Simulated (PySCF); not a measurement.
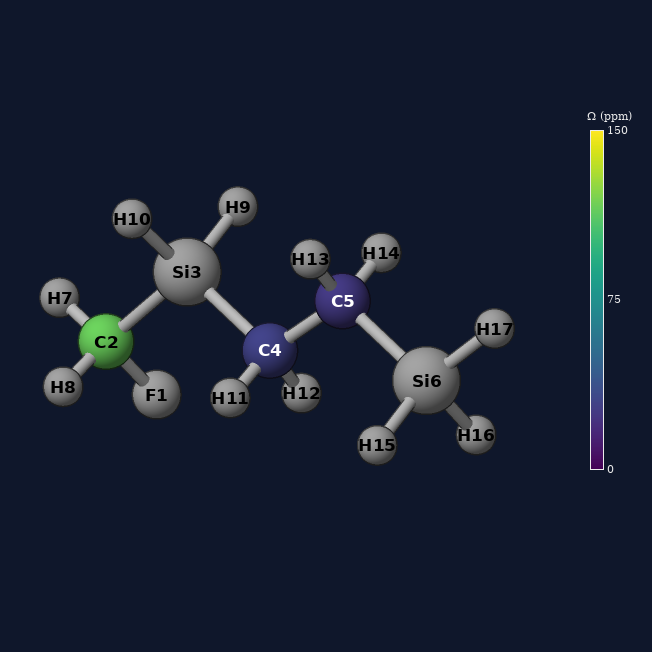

The C atoms are coloured by the span of their shielding tensor. The computed structure is the end point of a PBE0-D3(BJ)/def2-SVP optimisation. No frequency run is at hand to confirm it as a minimum. Properties computed with GIAO KT3/pcSseg-1 NMR shielding, non-relativistic, gas phase (PySCF 2.14.0). Principal shieldings σ11 ≤ σ22 ≤ σ33, span Ω = σ33 − σ11, skew κ = 3(σiso − σ22)/Ω.

Which C atom has the most anisotropic shielding?

C2, with a span of 116 ppm.

Give the shielding tensors of the C atoms.

```
atom    σ11    σ22    σ33   σiso      Ω     κ
  C2   61.3   83.0  177.2  107.2  115.8  0.63
  C4  161.3  171.3  191.1  174.6   29.9  0.33
  C5  163.7  174.4  189.3  175.8   25.6  0.16
```

Shieldings and span in ppm.

Cost: the KT3/pcSseg-1 NMR shielding run behind this (17 atoms in its input) needed 38 s of wall time on one thread (processor not recorded).
